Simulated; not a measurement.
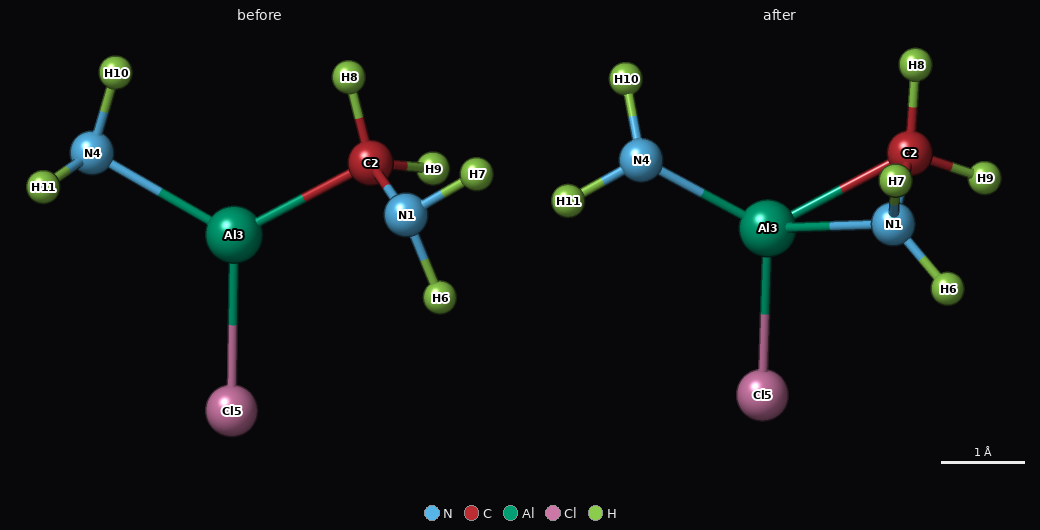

The structure of CH6AlClN2 (coarse preliminary run) before (left) and after (right) a relaxation, at one scale.

A ball-and-stick model, seen at a tilt.

The start comes from a force field.

These are results of an electronic-structure code, RKS PBE-D4/def2-SVP, not measurements.

Input
```yaml
crystal:
  periodic: [false, false, false]
  atoms:
    - {symbol: N, position_ang: [-1.449400, 0.422100, 1.075000]}
    - {symbol: C, position_ang: [-1.005400, -0.284300, -0.085300]}
    - {symbol: Al, position_ang: [0.785900, 0.366100, -0.604500]}
    - {symbol: N, position_ang: [2.378800, -0.824400, -0.550100]}
    - {symbol: Cl, position_ang: [1.117200, 2.465000, -1.202300]}
    - {symbol: H, position_ang: [-1.713000, 1.457000, 0.746600]}
    - {symbol: H, position_ang: [-2.382000, 0.043000, 1.353300]}
    - {symbol: H, position_ang: [-0.885900, -1.341300, 0.169400]}
    - {symbol: H, position_ang: [-1.685800, -0.146400, -0.907600]}
    - {symbol: H, position_ang: [1.947300, -1.747200, -0.166400]}
    - {symbol: H, position_ang: [2.957700, -0.466500, 0.192400]}
basis:
  gaussian: {orbitals: def2-SVP}
hamiltonian: {xc: pbe, dispersion: d4}
relax: {f_tol: 0.03, max_steps: 200}
```

Launched with:
```bash
dft run in.yaml --threads 4 --pin off --events-out ev --progress --plain --max-ram 10444MiB
```

**Summarise the run.**

Over 17 accepted moves (20 points after the start) the energy falls by 1.171 eV. The largest force component goes from 3.6 to 0.03 eV/Å. The line search rejected the trial steps at points 4, 10, 14 of the run, counted from 0. The largest move after the best rigid fit is that of H7, 1.24 Å. By element the largest moves are H 1.24 Å, N 0.76 Å, C 0.47 Å, Al 0.24 Å, Cl 0.23 Å. Among the contacts that change: N1–Al3 2.797 → 2.040 Å, Al3–N4 1.989 → 1.791 Å, N1–C2 1.429 → 1.542 Å, N1–H6 1.117 → 1.027 Å. Among the angles between lasting bonds that change: N1–C2–Al3 109.4° → 70.4°, Al3–N4–H10 101.5° → 123.6°, Al3–N4–H11 105.5° → 123.5°. Among other motions, groups turn about N1–C2 by about 50°.

Time and hardware: the run behind this (11 atoms in its input) took 29 s on 4 threads of Arm Neoverse V1. The host was shared, and the program was a development build.
